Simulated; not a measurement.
CH₅O₂S: several calculations on one system

### Relaxation

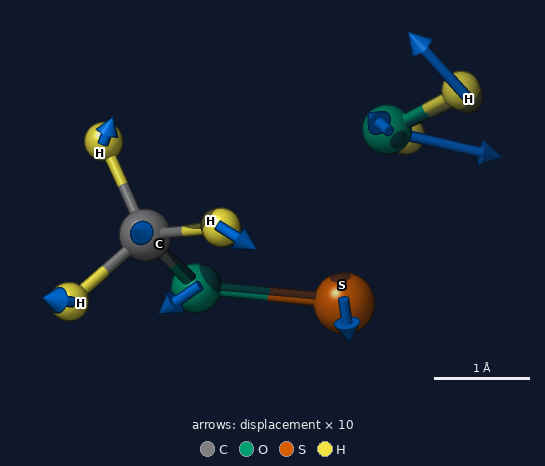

A relaxation of CH5O2S (charge +1). The starting structure is drawn faded, the final one solid; blue arrows show the displacements, magnified 10 times. The two geometries are superimposed by the best rigid fit.

Style: ball-and-stick. Shown from a free direction.

The run was meant to prepare an end point of a later path (torsion) calculation, from a guessed geometry; whether the relaxed structure still is that end point isn't judged here.

These are results of RKS revPBE-D4/def2-SVP, not measurements. Settings: no spin polarisation; force threshold 0.015 eV/Å; at most 40 steps.

### Atoms of which element are displaced furthest, and by how much?

Hydrogen: up to 0.12 Å, against 0.06 Å for oxygen.

### What did the optimiser do to the structure, and how much energy did it gain?

The energy falls by 12.1 kJ/mol in 4 accepted moves (5 points after the start). Largest force component: 2.1 eV/Å at the start, 0.012 eV/Å at the end. The line search rejected the trial step at point 3 of the run, counted from 0. The atom that moves furthest after the best rigid fit is an H atom (0.12 Å). Largest moves by element: H 0.12 Å, O 0.06 Å, S 0.05 Å, C 0.04 Å. Among the contacts that change: O–S 1.980 → 2.035 Å, O–S 1.538 → 1.590 Å, C–O 1.429 → 1.476 Å, C–H 1.090 → 1.106 Å. Bond angles that change, for instance: H–O–H 110.1° → 107.8°, C–O–S 123.5° → 121.4°. Cost: 12 s on 1 thread of Intel(R) Xeon(R) Platinum 8375C CPU @ 2.90GHz (Ice Lake) (shared host), peak memory 0.14 GiB.

### Relaxation

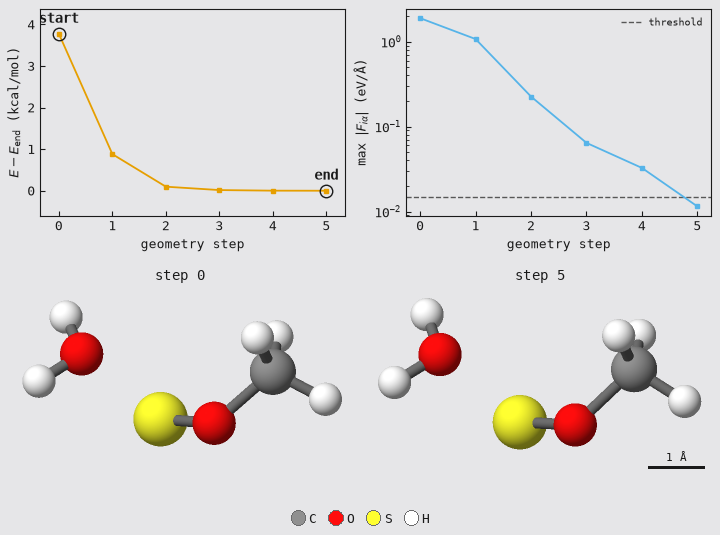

First and last geometry of a relaxation of CH5O2S (charge +1), with the history of the run. A ball-and-stick model, seen at a tilt.

The run was meant to prepare an end point of a later path (torsion) calculation, from a guessed geometry; whether the relaxed structure still is that end point isn't judged here.

Computed with RKS revPBE-D4/def2-SVP. Set-up: no spin polarisation; force threshold 0.015 eV/Å; at most 40 steps.

**What do the curves and the structures tell?**

It converged. The atom that moves furthest after the best rigid fit is an H atom (0.12 Å). By element the largest moves are H 0.12 Å, S 0.06 Å, C 0.05 Å, O 0.05 Å. Among the contacts that change: O–S 1.979 → 2.035 Å, O–S 1.538 → 1.590 Å, C–O 1.429 → 1.476 Å, C–H 1.090 → 1.106 Å. Bond angles that change, for instance: O–C–H 112.2° → 105.0°, H–C–H 108.9° → 112.3°, O–C–H 108.0° → 110.6°. The energy falls by 3.77 kcal/mol in 5 geometry steps. Largest force component: 1.9 eV/Å at the start, 0.011 eV/Å at the end.

### Path

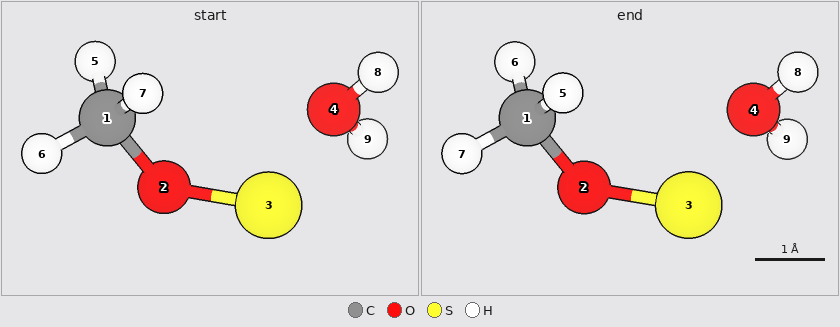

The two relaxed end points of a path for CH5O2S (charge +1). Style: ball-and-stick. Shown at a tilt.

The calculation used RKS revPBE-D4/def2-SVP.

The input:
```yaml
crystal:
  periodic: [false, false, false]
  atoms:
    - { symbol: C, position_ang: [-0.787509, 1.137134, 0.828457] }
    - { symbol: O, position_ang: [-0.657043, 0.699407, -0.574601] }
    - { symbol: S, position_ang: [-0.656703, -0.841901, -0.965545] }
    - { symbol: O, position_ang: [1.322916, -1.277082, -0.779732] }
    - { symbol: H, position_ang: [0.191219, 1.569497, 1.112331] }
    - { symbol: H, position_ang: [-1.561378, 1.927524, 0.812259] }
    - { symbol: H, position_ang: [-1.073161, 0.287539, 1.476629] }
    - { symbol: H, position_ang: [1.479169, -2.092226, -0.246374] }
    - { symbol: H, position_ang: [1.74249, -1.409892, -1.663434] }
total_charge: 1
basis:
  gaussian: { orbitals: def2-SVP }
hamiltonian:
  xc: revpbe
  dispersion: d4
neb:
  order_check: false
  images: 5
  f_tol: 0.05
  max_iterations: 60
  initial_path: idpp
  final_atoms:
    - { symbol: C, position_ang: [-0.84518322, 1.09525811, 0.82719438] }
    - { symbol: O, position_ang: [-1.02576172, 0.25337386, -0.37205271] }
    - { symbol: S, position_ang: [-0.55898024, -1.26654292, -0.39371365] }
    - { symbol: O, position_ang: [1.37737468, -1.05962761, -0.9834809] }
    - { symbol: H, position_ang: [-0.54881152, 0.47704659, 1.695247] }
    - { symbol: H, position_ang: [-0.07648763, 1.84806661, 0.56671721] }
    - { symbol: H, position_ang: [-1.8235436, 1.5883865, 0.98104933] }
    - { symbol: H, position_ang: [2.00080467, -1.56458264, -0.40956914] }
    - { symbol: H, position_ang: [1.5005886, -1.37137849, -1.91140153] }
```

Run as
```bash
dft run input.yaml --threads 1 --pin off --max-ram 2048MiB --backend cpu --events-out ev --progress --plain --runs-dir out
```

Q: Predict the minimum-energy path and its barrier.

A: The barrier is about 0.036 eV in both directions, with image 3 at the top; the ends have the same energy. The motion is a rotation about the C1–O2 bond by about 120°. No bond forms or breaks between the ends. Bond angles that change up to the highest image, for instance: O2–C1–H5 106.4° → 109.7°, O2–C1–H7 110.6° → 108.5°. The band converged in 4 iterations. The largest component of the band force went from 1.1 to 0.037 eV/Å. The climbing image converged on the top of the path. Its vibrational analysis gives one imaginary mode (117i cm⁻¹), as a transition state must have.

Energies of the converged images:

```
image  path (Å)  E (eV)
    0      0.00   0.000
    1      0.55   0.008
    2      1.10   0.026
    3      1.66   0.036
    4      2.17   0.028
    5      2.69   0.010
    6      3.21   0.000
```

The geometry at the top of the path:

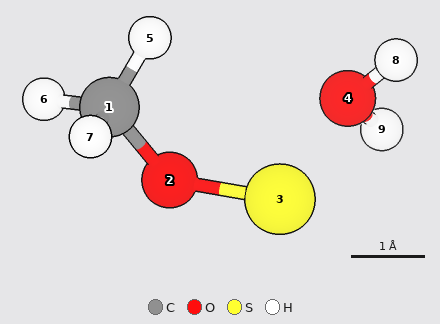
